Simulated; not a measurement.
# CHFNOSi (doublet): what the fields show

```xyz
6

O    -1.4932    1.2273    1.9991
C    -0.9068    0.7544    1.1154
N    -0.3040    0.3063    0.1808
Si    0.4395   -0.9039   -0.7553
F     1.9956   -0.9257   -0.3996
H     0.3109   -0.5224   -2.1867
```

Geometry: PBE0-D4/def2-TZVP.

All numbers below come from an electronic-structure code, UKS PBE0-D4/def2-TZVPP.

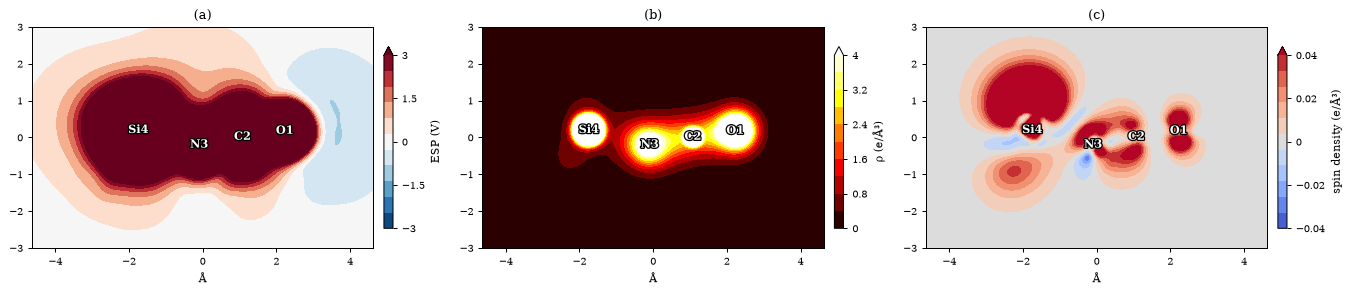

Figure 1. (a) molecular electrostatic potential; (b) total electron density; (c) spin density on the plane of atoms C2, N3 and Si4.

Describe what can be read from this map.

Answer. The section cuts through O, C, N and Si sites. C–O (1.16 Å): the density is about 3.7 e/Å³ at the midpoint. C–N (1.20 Å): ρ at the midpoint is about 3.2 e/Å³. Si–N (1.70 Å): ρ at the midpoint is about 1.1 e/Å³. The unpaired spin (1 electron) lies mostly on Si4 (about 0.8) and H6 (about 0.1), in electrons by Hirshfeld's partition. In this plane, outside the dense part of the molecule, the potential is most negative (−0.8 V) near O1.

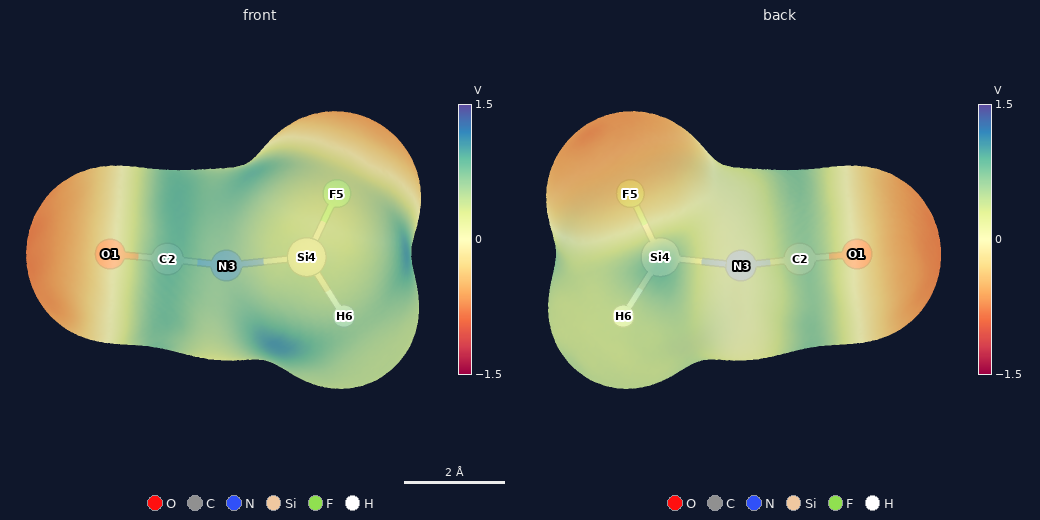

Figure 2. The electrostatic potential painted on the density surface at 0.001 e/bohr³, seen from the front and from behind; red is negative and blue positive.

Describe the electrostatic potential map.

Answer. The most negative region (about −0.8 V) lies over O1 and F5, the most positive (about +1.1 V) over Si4.

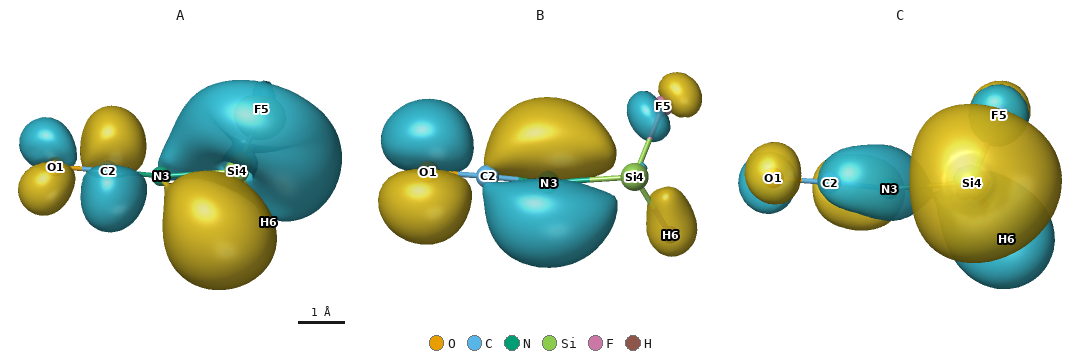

Figure 3. Three frontier orbitals at ±0.08 Å⁻³ᐟ² (yellow and cyan are the two phases), in no order.

Which picture is the HOMO−1, the HOMO and the LUMO? All are α orbitals.

Answer. B is the HOMO−1 (α) (−9.42 eV). Its weight (Hirshfeld) is mainly on N3 (about 45 %), O1 (about 35 %) and C2 (about 10 %); largely a combination of lone pairs on N3 and O1. C is the HOMO (α) (−6.71 eV). It lies mainly on Si4 (about 65 %), H6 (about 10 %), N3 (about 10 %) and F5 (about 5 %). A is the LUMO (α) (−0.40 eV). Its weight (Hirshfeld) is mainly on Si4 (about 50 %), C2 (about 15 %), O1 (about 10 %), N3 (about 10 %) and F5 (about 10 %).

What is the gap between the highest occupied and lowest empty α orbitals?

Answer. 6.31 eV between the orbital energies.

Timing: the PBE0-D4/def2-TZVPP single point behind this (6 atoms in its input) needed 2.5 s on 4 threads of Arm Neoverse V2. Command: `dft run in.yaml --threads 4 --pin off --events-out ev --progress --plain --max-ram 10444MiB`. The host was shared, and the program was a development build.
